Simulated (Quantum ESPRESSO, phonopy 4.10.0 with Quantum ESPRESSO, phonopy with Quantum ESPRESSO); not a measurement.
# WSe2, 1 layer: phonons by finite displacements, part 2 of 2

How does WSe2, 1 layer vibrate?

Quantum ESPRESSO 7.5; DFT PBEsol+D3(BJ), plane waves, GBRV ultrasoft pseudopotentials (first level; the others are named where they enter).

So far. Step 4 (Force constants by phonopy, Quantum ESPRESSO …): The lowest mode on the 3×3×1 mesh, acoustic ones at Γ apart, lies at 90 cm⁻¹.

## Step 7: From forces to phonons, Quantum ESPRESSO PBEsol+D2 (own cell) (continued)

Level of this step: DFT PBEsol+D2, plane waves, GBRV ultrasoft pseudopotentials (phonopy 4.10.0 with Quantum ESPRESSO).

Phonopy, no LO-TO term. Phonon branches along the path, in cm⁻¹:

```tsv
point	branch 1	branch 2	branch 3	branch 4	branch 5	branch 6	branch 7	branch 8	branch 9
Γ	0	0	0	173	173	247	247	249	310
M	92	114	121	190	211	222	238	259	263
K	84	116	131	206	208	210	250	252	258
Γ	0	0	0	173	173	247	247	249	310
```

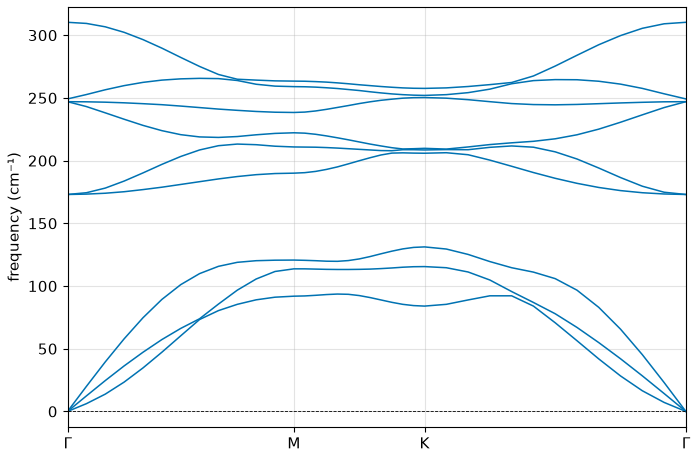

Phonon branches along the path.

The phonon density of states has structure finer than the step of the table below, so its rows give means over 25 cm⁻¹, whole bins alone (the curve runs from -10 to 330 cm⁻¹). Peaks (cm⁻¹: height): Se 90.4: 0.0315, 113.9: 0.0270, 190.8: 0.0498, 212.2: 0.126, 244.2: 0.06, 263.4: 0.101; W 90.4: 0.0475, 118.2: 0.0384, 244.2: 0.0532, 263.4: 0.0478.

Phonopy on the run's constants, 19x19x1 mesh, Gaussian sigma 2.4 cm-1. Table of phonon density of states by wavenumber; means over each step; values in 1/cm⁻¹/cell:

```tsv
wavenumber (cm⁻¹)	Se	W
25	0.00301	0.00331
50	0.00579	0.00624
75	0.0119	0.0143
100	0.0189	0.0263
125	0.0118	0.0173
150	1.2e-6	1.2e-6
175	0.0203	6.1e-5
200	0.0566	5.0e-4
225	0.0401	0.00269
250	0.0445	0.0322
275	0.0227	0.0131
300	0.00370	0.00328
```

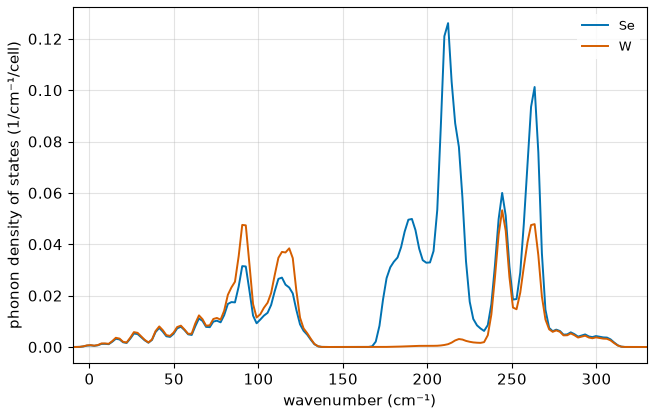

Phonon density of states against wavenumber.

Harmonic thermodynamic functions per atom, summed by phonopy over a mesh off the zone centre; melting is ignored. Thermodynamic functions:

```tsv
T (K)	F_vib (meV/atom)	S (J/mol-atom/K)	C_V (J/mol-atom/K)
0	34.29	0	0
50	33.69	3.373	6.017
100	30.2	10.27	14.35
200	12.68	22.88	21.24
300	-15.96	31.92	23.17
400	-52.71	38.71	23.92
500	-95.72	44.09	24.28
600	-143.8	48.53	24.48
700	-196.1	52.32	24.6
800	-252.1	55.61	24.68
900	-311.2	58.52	24.74
1000	-373.2	61.12	24.77
```

The highest optical mode at Γ goes from 313.1 cm⁻¹ in the first level to 310.3 cm⁻¹, in a cell 2.2 % larger, which alone would push it that way.

## Step 8: Side by side: Quantum ESPRESSO PBEsol+D3(BJ) GBRV ultrasoft 40 (own cell) and Quantum ESPRESSO PBEsol+D2 GBRV ultrasoft 40 (own cell)

Modes are matched by rank at each shared wavevector, so modes of unlike symmetry can be paired where their order differs.

Worked out from the results:

* root-mean-square difference: 7.18 cm⁻¹
* largest difference: 15.58 cm⁻¹
* root-mean-square difference on the path: 7.2 cm⁻¹
* largest difference on the path: 15.6 cm⁻¹

The 12 of 24 modes that differ most. Frequencies side by side:

```tsv
q (reciprocal lattice)	mode	Quantum ESPRESSO PBEsol+D3(BJ) GBRV ultrasoft 40 (own cell) (cm⁻¹)	Quantum ESPRESSO PBEsol+D2 GBRV ultrasoft 40 (own cell) (cm⁻¹)
0.3333 0 0	1	90.42	80.36
0.3333 0 0	2	92.19	85.62
0.3333 0 0	3	127.7	115.7
0.3333 0 0	5	218.1	211.9
0.3333 0 0	6	224.2	218.5
0.3333 0.3333 0	1	99.62	84.04
0.3333 0.3333 0	2	125	115.5
0.3333 0.3333 0	3	143.1	131.2
0.3333 0.3333 0	5	215.3	208.5
0.3333 0.3333 0	6	217	209.8
0.3333 0.3333 0	7	258.8	250.3
0.3333 0.3333 0	8	259.7	252
```

Lines: Quantum ESPRESSO PBEsol+D3(BJ) GBRV ultrasoft 40 (own cell). Phonon branches along the path, in cm⁻¹:

```tsv
point	branch 1	branch 2	branch 3	branch 4	branch 5	branch 6	branch 7	branch 8	branch 9
Γ	0	0	0	175	175	250	250	251	313
M	103	122	133	195	216	230	245	266	269
K	100	125	143	211	215	217	259	260	262
Γ	0	0	0	175	175	250	250	251	313
```

The same for Quantum ESPRESSO PBEsol+D2 GBRV ultrasoft 40 (own cell):

```tsv
point	branch 1	branch 2	branch 3	branch 4	branch 5	branch 6	branch 7	branch 8	branch 9
Γ	0	0	0	173	173	247	247	249	310
M	92	114	121	190	211	222	238	259	263
K	84	116	131	206	208	210	250	252	258
Γ	0	0	0	173	173	247	247	249	310
```

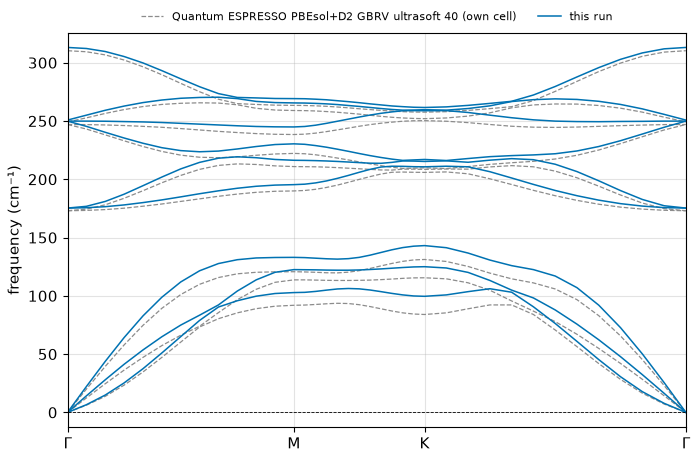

Phonon branches along the path; dashed: Quantum ESPRESSO PBEsol+D2 GBRV ultrasoft 40 (own cell).

Differences on the mesh leave out the acoustic modes at Γ and count each listed wavevector once.

The largest difference on the solved modes is 15.6 cm⁻¹, 5.0 % of the first level's highest frequency, between 100 and 84 cm⁻¹ as paired by rank.

## Step 9: All levels side by side

Results and cost are set side by side.

No LO-TO term in any row. Ladder, by row:

```tsv
level	volume (Å³/atom)	highest (cm⁻¹)	mean (cm⁻¹)	softest on the mesh (cm⁻¹)	zero-point energy (eV/cell)	CPU time (s)	supercell
Quantum ESPRESSO PBEsol+D3(BJ) GBRV ultrasoft 40 (own cell)	55.71	313.1	191.1	90.4	0.1066	20718	3x3x1
Quantum ESPRESSO PBEsol+D2 GBRV ultrasoft 40 (own cell)	56.9	310.3	184.4	80.4	0.1029	21198	3x3x1
```

The highest mode spans 310.3 to 313.1 cm⁻¹ over the rows.

## Step 10: Summary of results

| Quantity | Value |
| --- | --- |
| space group after relaxation | P-6m2 |
| highest optical zone-centre mode (no LO-TO term) (first level) | 313.1 cm⁻¹ |
| lowest mode on the q mesh (acoustic ones at the zone centre apart) (first level) | 90.4 cm⁻¹ |
| zero-point energy per atom (first level) | 35.5 meV |
| heat capacity at 300 K (first level) | 23.1 J/(mol atoms K) |
| highest frequency, Quantum ESPRESSO PBEsol+D3(BJ) GBRV ultrasoft 40 (own cell) | 313.1 cm⁻¹ |
| highest frequency, Quantum ESPRESSO PBEsol+D2 GBRV ultrasoft 40 (own cell) | 310.3 cm⁻¹ |

**Reading.** Each in its own relaxed cell, Quantum ESPRESSO PBEsol+D2 GBRV ultrasoft 40 misses Quantum ESPRESSO PBEsol+D3(BJ) GBRV ultrasoft 40 by 2.3 % of its highest frequency (root mean square). With Quantum ESPRESSO PBEsol+D3(BJ), WSe2 is stable on the wavevectors solved, and its spectrum reaches 313 cm⁻¹. Where modes are paired by rank, a crossing of modes can hide larger changes than these shares show. These are harmonic frequencies at zero temperature: anharmonic shifts and linewidths and thermal expansion are left out. Spin-orbit coupling is left out, which can matter for the heavy elements here. The sheet is repeated along c with vacuum between and no cut of the Coulomb interaction; the bending branch near Γ is rough. The cell holds a single layer. Volumes include the vacuum, so their changes are changes of area.

Measured cost of this study's runs, whether or not they are used above (Quantum ESPRESSO, WSe2), all on 4 threads of Arm Neoverse N1, shared host:

| run | level | atoms | k-mesh | supercell | wall time |
| --- | --- | --- | --- | --- | --- |
| relax cell and atoms | PBEsol+D3(BJ) | 3 | 9×9×1 | – | 2.8 min |
| forces on displaced supercells | PBEsol+D3(BJ) | 3 in the unit cell | 3×3×1 | 3×3×1 | 84 min |
| forces on displaced supercells | PBEsol+D2 | 3 in the unit cell | 3×3×1 | 3×3×1 | 85 min |

[Host names and launcher messages were left out of these logs when they were recorded.]

[Logs are printed without paths, hosts, clocks, repeated set-up lines and the standing remarks that a program may print on its own settings, such as how far it seeks lower states.]

[Hosts, paths, dates, database ids (printed as entryN), source tags and the programs' standing remarks are cut or masked in the printed files.]
